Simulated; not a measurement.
Geometry relaxation of C2H6STe

- system: C2H6STe, SMILES CC(S)[TeH]
- method: RHF/def2-SVP

It belongs to a series of runs on one base structure; here: start relaxed.

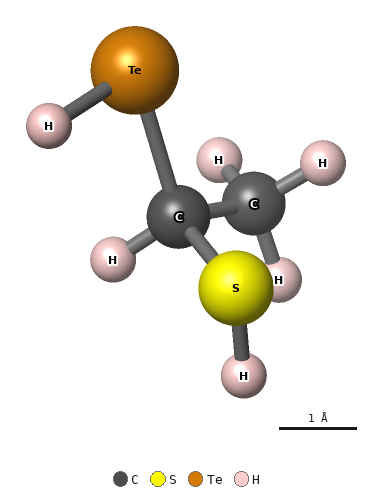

Fig. 1: The starting structure (ball-and-stick view, seen at a tilt). Bond lengths as drawn: C–C 1.47 Å, C–H 1.07 to 1.15 Å, C–S 1.80 Å, C–Te 2.14 Å, H–S 1.35 Å and H–Te 1.72 Å.

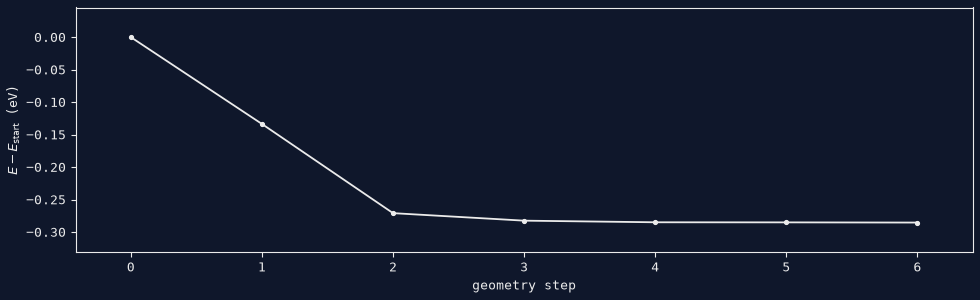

Fig. 2: Progress of the relaxation, step by step (the first geometry is step 0 here and step 1 in the log).

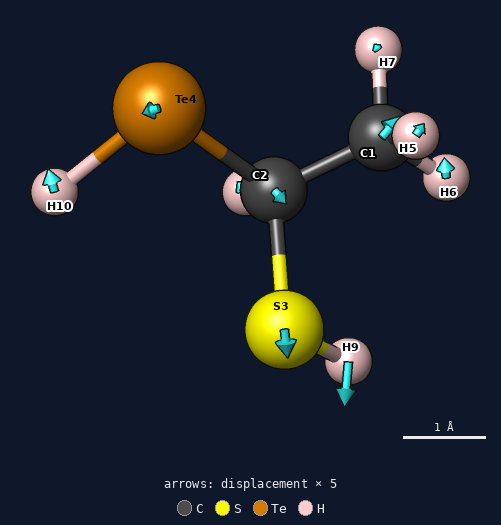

Fig. 3: The starting structure with the displacements as teal arrows, magnified 5 times (ball-and-stick view, seen at a tilt). The two geometries are laid on each other by the best rigid fit. The largest move after the best rigid fit is that of H9, 0.12 Å. By element the largest moves are H 0.12 Å, S 0.08 Å, C 0.07 Å, Te 0.05 Å. Among the contacts that change: Te4–H10 1.721 → 1.647 Å, C1–H6 1.149 → 1.092 Å, C1–C2 1.470 → 1.524 Å, C1–H7 1.133 → 1.092 Å. Among the angles that change: Te4–C2–H8 111.5° → 105.4°, C1–C2–S3 109.1° → 113.2°, H6–C1–H7 103.8° → 107.8°. Over 6 geometry steps the energy falls by 0.285 eV. The largest force component goes from 2.8 to 0.018 eV/Å. (Atoms are counted from 1 in the order of the input.)

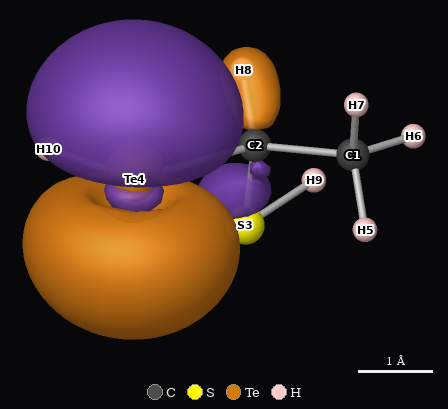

Fig. 4: The HOMO at ±0.1 Å⁻³ᐟ² (orange and purple are the two phases), seen from the side. By Hirshfeld shares it lies mainly on Te4 (90 %). Its energy is −8.50 eV.

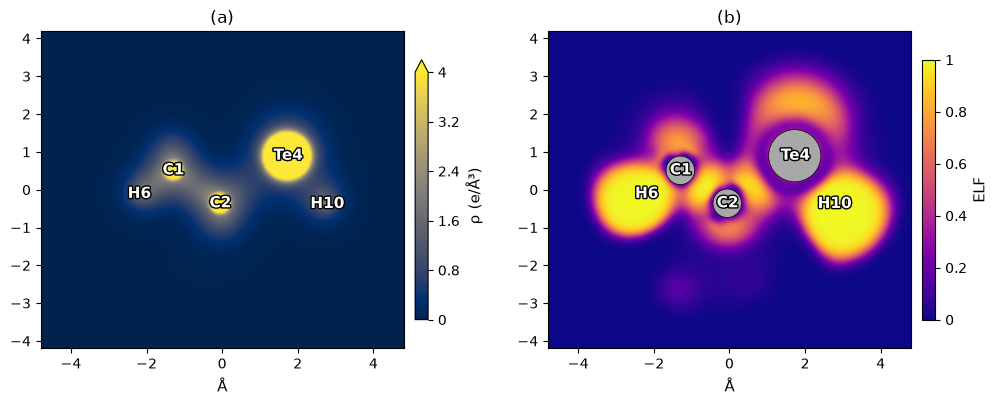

Fig. 5: (a) total electron density; (b) ELF on the plane of atoms C2, Te4 and H10. Grey discs, where drawn, cover atomic cores. The section cuts through C, Te and H sites. C–C (1.52 Å): ρ is about 1.7 e/Å³ halfway; the ELF peaks at about 1 between the atoms, which marks localised, shared-pair bonding. C–Te (2.18 Å): ρ at the midpoint is about 0.72 e/Å³; the ELF peaks at about 0.95 between the atoms, which marks a shared electron pair. C–H (1.09 Å): ρ is about 1.9 e/Å³ halfway; the ELF climbs to about 1 towards the hydrogen, as it does in any bond to H; a covalent bond by its length.

These pictures come from the run below.

Input:
```yaml
crystal:
  periodic: [false, false, false]
  atoms:
    - { symbol: C, position_ang: [-0.4135, 1.0985, 0.0146] }
    - { symbol: C, position_ang: [-0.0829, -0.3337, -0.0131] }
    - { symbol: S, position_ang: [1.5197, -0.5538, -0.8002] }
    - { symbol: Te, position_ang: [0.0613, -1.08, 1.9908] }
    - { symbol: H, position_ang: [0.292, 1.7241, 0.5531] }
    - { symbol: H, position_ang: [-0.52, 1.5497, -1.0365] }
    - { symbol: H, position_ang: [-1.4287, 1.2714, 0.4862] }
    - { symbol: H, position_ang: [-0.7986, -0.8905, -0.5902] }
    - { symbol: H, position_ang: [1.0919, -0.1621, -2.0191] }
    - { symbol: H, position_ang: [0.362, -2.6749, 1.4173] }
basis:
  gaussian: { orbitals: def2-SVP }
hamiltonian:
  xc: hf
relax:
  f_tol: 0.02
  max_steps: 40
output:
  orbitals: {}
```

Command:
```bash
dft run input.yaml --threads 2 --pin off --max-ram 3072MiB --backend cpu --events-out ev --progress --plain --runs-dir out
```

The program's output:
```
The last accepted step is kept in [file] (removed where the run ends without a failure and the disk answers)
Engine: dft, aarch64-unknown-linux-gnu
Functional definition: HF
  exchange = exact_x
  correlation = 0
1216 factors; integrals over basis functions are off by at most 3.2e-4 eV
mean field evaluation 1: about -20230.6612 eV, gradient 2.2e1 eV
mean field evaluation 2: about -20230.8136 eV, gradient 2.2e1 eV
mean field evaluation 4: about -20232.5971 eV, gradient 2.6e0 eV
mean field evaluation 8: about -20232.6231 eV, gradient 2.0e-1 eV
mean field -20232.62329991 eV, -743.5351921070 hartree, gradient 2.9e-5 eV, S^2 0.000000; 0 other end points of the search recorded, 0 dependent functions left out
the calculation of the forces begins
reference -20232.62329991 eV, -743.5351921070 hartree; 29, 29 occupied and 73, 73 virtual orbitals, 1216 factors
relax step   1: F+E_penalty+E_count = -20232.62329991 eV  Δ(F+E_penalty+E_count) = +0.000e0 eV  max|allowed force component| = 2.780e0 eV/Å  Δτ_max = 0.0000 Å  (36 SCF iters, accepted)
these checks for a lower state are left out or cut short: starts, cluster_reference, orbital_swaps, neighbouring_geometries, increment
1216 factors; integrals over basis functions are off by at most 4.1e-4 eV
mean field evaluation 16: about -20232.7569 eV, gradient 3.8e-3 eV
mean field -20232.75693412 eV, -743.5401030738 hartree, gradient 8.6e-5 eV, S^2 0.000000; 0 other end points of the search recorded, 0 dependent functions left out
the calculation of the forces begins
reference -20232.75693412 eV, -743.5401030738 hartree; 29, 29 occupied and 73, 73 virtual orbitals, 1216 factors
relax step   2: F+E_penalty+E_count = -20232.75693412 eV  Δ(F+E_penalty+E_count) = -1.336e-1 eV  max|allowed force component| = 1.760e0 eV/Å  Δτ_max = 0.1944 Å  (35 SCF iters, accepted)
these checks for a lower state are left out or cut short: starts, cluster_reference, orbital_swaps, neighbouring_geometries, increment
1216 factors; integrals over basis functions are off by at most 3.8e-4 eV
mean field -20232.89423093 eV, -743.5451486383 hartree, gradient 8.5e-5 eV, S^2 0.000000; 0 other end points of the search recorded, 0 dependent functions left out
the calculation of the forces begins
reference -20232.89423093 eV, -743.5451486383 hartree; 29, 29 occupied and 73, 73 virtual orbitals, 1216 factors
relax step   3: F+E_penalty+E_count = -20232.89423093 eV  Δ(F+E_penalty+E_count) = -1.373e-1 eV  max|allowed force component| = 6.497e-1 eV/Å  Δτ_max = 0.1240 Å  (36 SCF iters, accepted)
these checks for a lower state are left out or cut short: starts, cluster_reference, orbital_swaps, neighbouring_geometries, increment
1216 factors; integrals over basis functions are off by at most 3.7e-4 eV
mean field evaluation 32: about -20232.9058 eV, gradient 2.0e-5 eV
mean field -20232.90579974 eV, -743.5455737842 hartree, gradient 8.9e-5 eV, S^2 0.000000; 0 other end points of the search recorded, 0 dependent functions left out
the calculation of the forces begins
reference -20232.90579974 eV, -743.5455737842 hartree; 29, 29 occupied and 73, 73 virtual orbitals, 1216 factors
relax step   4: F+E_penalty+E_count = -20232.90579974 eV  Δ(F+E_penalty+E_count) = -1.157e-2 eV  max|allowed force component| = 3.696e-1 eV/Å  Δτ_max = 0.0258 Å  (34 SCF iters, accepted)
these checks for a lower state are left out or cut short: starts, cluster_reference, orbital_swaps, neighbouring_geometries, increment
1216 factors; integrals over basis functions are off by at most 3.7e-4 eV
mean field -20232.90829336 eV, -743.5456654233 hartree, gradient 8.8e-5 eV, S^2 0.000000; 0 other end points of the search recorded, 0 dependent functions left out
the calculation of the forces begins
reference -20232.90829336 eV, -743.5456654233 hartree; 29, 29 occupied and 73, 73 virtual orbitals, 1216 factors
relax step   5: F+E_penalty+E_count = -20232.90829336 eV  Δ(F+E_penalty+E_count) = -2.494e-3 eV  max|allowed force component| = 1.012e-1 eV/Å  Δτ_max = 0.0122 Å  (35 SCF iters, accepted)
these checks for a lower state are left out or cut short: starts, cluster_reference, orbital_swaps, neighbouring_geometries, increment
1216 factors; integrals over basis functions are off by at most 3.7e-4 eV
mean field -20232.90843125 eV, -743.5456704906 hartree, gradient 8.8e-5 eV, S^2 0.000000; 0 other end points of the search recorded, 0 dependent functions left out
the calculation of the forces begins
reference -20232.90843125 eV, -743.5456704906 hartree; 29, 29 occupied and 73, 73 virtual orbitals, 1216 factors
relax step   6: F+E_penalty+E_count = -20232.90843125 eV  Δ(F+E_penalty+E_count) = -1.379e-4 eV  max|allowed force component| = 9.251e-2 eV/Å  Δτ_max = 0.0202 Å  (35 SCF iters, accepted)
these checks for a lower state are left out or cut short: starts, cluster_reference, orbital_swaps, neighbouring_geometries, increment
1216 factors; integrals over basis functions are off by at most 3.7e-4 eV
mean field -20232.90871948 eV, -743.5456810829 hartree, gradient 1.4e-5 eV, S^2 0.000000; 0 other end points of the search recorded, 0 dependent functions left out
the calculation of the forces begins
reference -20232.90871948 eV, -743.5456810829 hartree; 29, 29 occupied and 73, 73 virtual orbitals, 1216 factors
relax step   7: F+E_penalty+E_count = -20232.90871948 eV  Δ(F+E_penalty+E_count) = -2.882e-4 eV  max|allowed force component| = 1.826e-2 eV/Å  Δτ_max = 0.0087 Å  (29 SCF iters, accepted)
1216 factors; integrals over basis functions are off by at most 3.7e-4 eV
mean field evaluation 64: about -20232.9087 eV, gradient 6.3e-5 eV
mean field -20232.90871948 eV, -743.5456810829 hartree, gradient 1.4e-5 eV, S^2 0.000000; 1 other end points of the search recorded, 0 dependent functions left out
the calculation of the forces begins
reference -20232.90871948 eV, -743.5456810829 hartree; 29, 29 occupied and 73, 73 virtual orbitals, 1216 factors
Total energy: -20232.90871948 eV, -743.5456810829 hartree
Atom 0 at    -0.463796     1.153632     0.021412 Å, force     0.002243     0.015046     0.008072 eV/Å
Atom 1 at    -0.048601    -0.310987    -0.040015 Å, force    -0.005897     0.002192    -0.003744 eV/Å
Atom 2 at     1.555706    -0.569781    -0.865471 Å, force     0.006412    -0.004963     0.018262 eV/Å
Atom 3 at     0.053608    -1.130480     1.981547 Å, force     0.007421    -0.001408    -0.001736 eV/Å
Atom 4 at     0.268084     1.752191     0.564794 Å, force     0.002896    -0.007967     0.000828 eV/Å
Atom 5 at    -0.541226     1.563420    -0.987695 Å, force     0.001706    -0.004891    -0.010618 eV/Å
Atom 6 at    -1.437040     1.265607     0.502904 Å, force    -0.008225    -0.004290     0.000767 eV/Å
Atom 7 at    -0.804157    -0.900107    -0.551325 Å, force    -0.001447     0.003612    -0.000181 eV/Å
Atom 8 at     1.170589    -0.203223    -2.093315 Å, force    -0.003998     0.005972    -0.015627 eV/Å
Atom 9 at     0.330032    -2.671572     1.470064 Å, force    -0.001110    -0.003302     0.003977 eV/Å
Dipole moment:    -0.311508     0.128207    -0.229743 e Å
```

Trajectory as extended XYZ (Å, eV, eV/Å), 7 frames, from step=1 to step=7:
```
10
Properties=species:S:1:pos:R:3:forces:R:3 step=1 energy=-20232.62330
C    -0.4135    1.0985    0.0146   -2.7748   2.7802  -0.8652
C    -0.0829   -0.3337   -0.0131    0.9077  -0.4256  -0.2778
S     1.5197   -0.5538   -0.8002    0.5250  -0.2601  -0.8258
Te    0.0613   -1.0800    1.9908    0.0297  -1.5582  -0.0471
H     0.2920    1.7241    0.5531    0.2823  -0.1252   0.0593
H    -0.5200    1.5497   -1.0365    0.3422  -0.8160   1.4546
H    -1.4287    1.2714    0.4862    1.0550  -0.1908  -0.4250
H    -0.7986   -0.8905   -0.5902   -0.4864  -0.3428   0.1607
H     1.0919   -0.1621   -2.0191    0.3116  -0.1185   0.1998
H     0.3620   -2.6749    1.4173   -0.1925   1.0570   0.5665
10
Properties=species:S:1:pos:R:3:forces:R:3 step=2 energy=-20232.75693
C    -0.4561    1.1580    0.0158   -0.4489   0.7780  -0.0191
C    -0.0065   -0.2807   -0.0405   -0.5541  -1.3381  -0.3082
S     1.5647   -0.5620   -0.9217    0.0654   0.0799   0.1437
Te    0.0176   -1.2179    1.9559   -0.0488   1.7599   0.7468
H     0.2618    1.7916    0.5349    0.0722  -0.0161   0.0703
H    -0.5627    1.5726   -1.0039    0.0786  -0.2993   0.3651
H    -1.4385    1.2761    0.5096    0.4428  -0.2031  -0.1729
H    -0.7814   -0.9023   -0.4976    0.2440   0.3624  -0.2618
H     1.1828   -0.1489   -2.1406   -0.0864  -0.0223   0.1565
H     0.3014   -2.7378    1.5910    0.2353  -1.1015  -0.7203
10
Properties=species:S:1:pos:R:3:forces:R:3 step=3 energy=-20232.89423
C    -0.4564    1.1359    0.0313   -0.3552   0.6497  -0.3047
C    -0.0495   -0.3174   -0.0609   -0.0829  -0.3417   0.1648
S     1.5545   -0.5858   -0.8810   -0.0117   0.0578  -0.0414
Te    0.0362   -1.1202    1.9831   -0.0382   0.2475  -0.1241
H     0.2735    1.7405    0.5707    0.0568  -0.0841   0.0214
H    -0.5525    1.5695   -0.9747    0.0580  -0.1167   0.1913
H    -1.4321    1.2567    0.5210    0.1977  -0.1216  -0.0696
H    -0.8106   -0.8929   -0.5890    0.1009   0.0411   0.1609
H     1.1829   -0.1857   -2.1066    0.0159  -0.0318   0.0836
H     0.3372   -2.6519    1.5089    0.0586  -0.3001  -0.0821
10
Properties=species:S:1:pos:R:3:forces:R:3 step=4 energy=-20232.90580
C    -0.4582    1.1450    0.0224   -0.2198   0.3696  -0.1072
C    -0.0538   -0.3154   -0.0498   -0.0060  -0.1816   0.0445
S     1.5507   -0.5827   -0.8680   -0.0045   0.0321  -0.0746
Te    0.0415   -1.1273    1.9780   -0.0060   0.0161   0.0000
H     0.2738    1.7465    0.5628    0.0359  -0.0612   0.0060
H    -0.5469    1.5683   -0.9846    0.0444  -0.0903   0.0883
H    -1.4314    1.2665    0.5087    0.0829  -0.0631  -0.0271
H    -0.8130   -0.8982   -0.5668    0.0405   0.0320   0.0518
H     1.1757   -0.1841   -2.0919    0.0299  -0.0257   0.0448
H     0.3448   -2.6699    1.4920    0.0027  -0.0279  -0.0266
10
Properties=species:S:1:pos:R:3:forces:R:3 step=5 energy=-20232.90829
C    -0.4614    1.1510    0.0203   -0.0378   0.1012   0.0109
C    -0.0535   -0.3140   -0.0436   -0.0052  -0.0269  -0.0010
S     1.5506   -0.5776   -0.8659    0.0084   0.0042  -0.0263
Te    0.0433   -1.1300    1.9792    0.0155  -0.0371   0.0103
H     0.2718    1.7478    0.5644    0.0097  -0.0263  -0.0029
H    -0.5405    1.5663   -0.9867    0.0167  -0.0267  -0.0161
H    -1.4339    1.2688    0.5021   -0.0098  -0.0202   0.0085
H    -0.8116   -0.8996   -0.5555    0.0058   0.0086  -0.0015
H     1.1727   -0.1916   -2.0914    0.0076  -0.0099   0.0170
H     0.3457   -2.6723    1.4801   -0.0108   0.0331   0.0009
10
Properties=species:S:1:pos:R:3:forces:R:3 step=6 energy=-20232.90843
C    -0.4630    1.1524    0.0223   -0.0536   0.0925  -0.0206
C    -0.0476   -0.3105   -0.0427    0.0134  -0.0422  -0.0005
S     1.5575   -0.5671   -0.8666    0.0161  -0.0131   0.0325
Te    0.0543   -1.1292    1.9786    0.0037  -0.0074   0.0227
H     0.2678    1.7539    0.5640    0.0152  -0.0272   0.0046
H    -0.5454    1.5657   -0.9859    0.0107  -0.0257   0.0090
H    -1.4354    1.2637    0.5066    0.0024  -0.0128  -0.0043
H    -0.8018   -0.8999   -0.5562   -0.0004   0.0142   0.0093
H     1.1709   -0.2055   -2.0944   -0.0066   0.0146  -0.0428
H     0.3259   -2.6748    1.4771   -0.0010   0.0070  -0.0099
10
Properties=species:S:1:pos:R:3:forces:R:3 step=7 energy=-20232.90872
C    -0.4638    1.1536    0.0214    0.0022   0.0150   0.0081
C    -0.0486   -0.3110   -0.0400   -0.0059   0.0022  -0.0037
S     1.5557   -0.5698   -0.8655    0.0064  -0.0050   0.0183
Te    0.0536   -1.1305    1.9815    0.0074  -0.0014  -0.0017
H     0.2681    1.7522    0.5648    0.0029  -0.0080   0.0008
H    -0.5412    1.5634   -0.9877    0.0017  -0.0049  -0.0106
H    -1.4370    1.2656    0.5029   -0.0082  -0.0043   0.0008
H    -0.8042   -0.9001   -0.5513   -0.0014   0.0036  -0.0002
H     1.1706   -0.2032   -2.0933   -0.0040   0.0060  -0.0156
H     0.3300   -2.6716    1.4701   -0.0011  -0.0033   0.0040
```

Summary:

```csv
quantity,value
outcome,converged
total energy,−20232.9087 eV
mean-field energy,−20232.9087 eV
largest force (length of the vector) at the end,0.020 eV/Å
hardware,"2 threads of Arm Neoverse N1, 16 GiB of memory available, shared host"
wall time,24 s (CPU time 45 s)
peak memory,0.23 GiB
```
